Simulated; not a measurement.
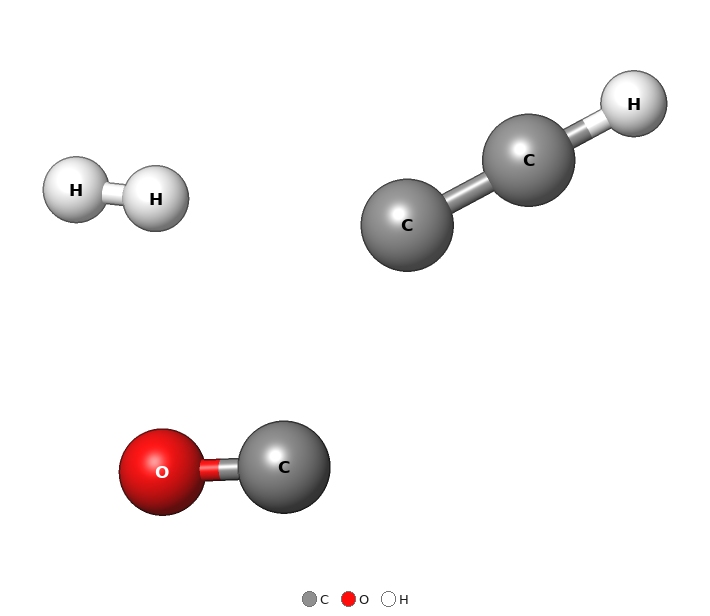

Charge −1, singlet. The geometry was computed by an optimisation with PBE0-D4/def2-TZVPD. No frequency run is at hand to confirm it as a minimum. Properties computed with RHF-CCSD(T), frozen core/def2-TZVPPD.

Question: What is the T1 diagnostic?

Answer: 0.018.

The CCSD(T)/def2-TZVPPD run behind this (7 atoms in its input) took 76 s on 2 threads of Arm Neoverse V1. The host was shared, so the time is rough. The program was a development build.
